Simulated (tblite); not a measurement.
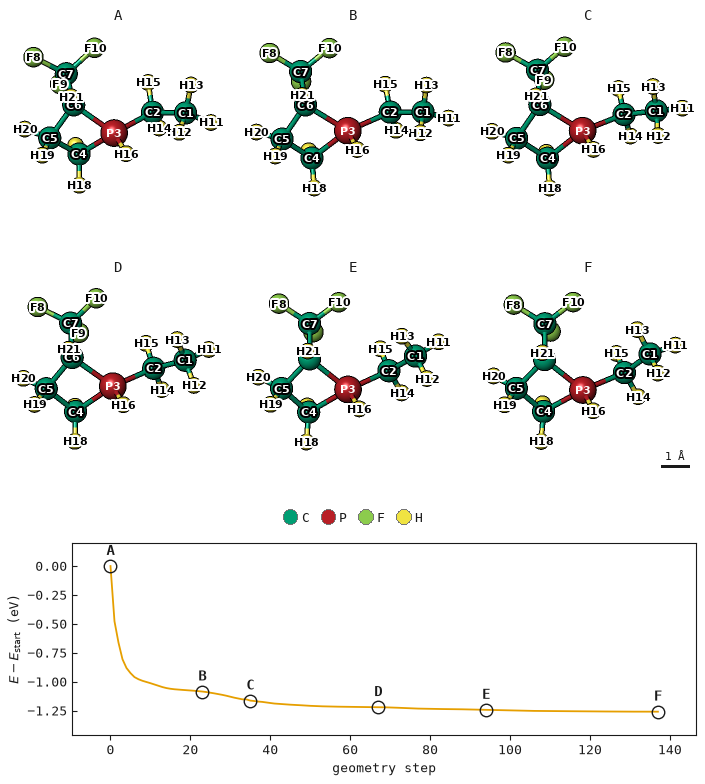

Frames of a relaxation of C₆H₁₁F₃P (charge +1), marked on the history of the run. The picture is a ball-and-stick view, seen face on.

All numbers below come from GFN2-xTB geometry optimisation, gas phase (tblite). 

What happens along the run?

The energy falls by 1.258 eV in 137 geometry steps. An H atom moves most after the best rigid fit: 1.08 Å. By element the largest moves are H 1.08 Å, F 0.81 Å, C 0.45 Å, P 0.26 Å. Near-neighbour distances that change, for instance: C–F 1.401 → 1.319 Å, C–P 1.789 → 1.849 Å, C–F 1.384 → 1.337 Å, C–P 1.787 → 1.828 Å. Bond angles that change, for instance: C–P–H 116.7° → 106.0°, P–C–C 119.1° → 109.7°, P–C–H 109.8° → 118.9°. Among other motions, torsion angles change about C–C by about 45°, C–P by about 40°. From step 0 to 23: an F atom moves most (0.26 Å), energy −1.084 eV. From step 23 to 35: an H atom moves most (0.37 Å), energy −0.078 eV. From step 35 to 67: an H atom moves most (0.40 Å), energy −0.056 eV. From step 67 to 94: an H atom moves most (0.39 Å), energy −0.024 eV. From step 94 to 137: an H atom moves most (0.36 Å), energy −0.015 eV.
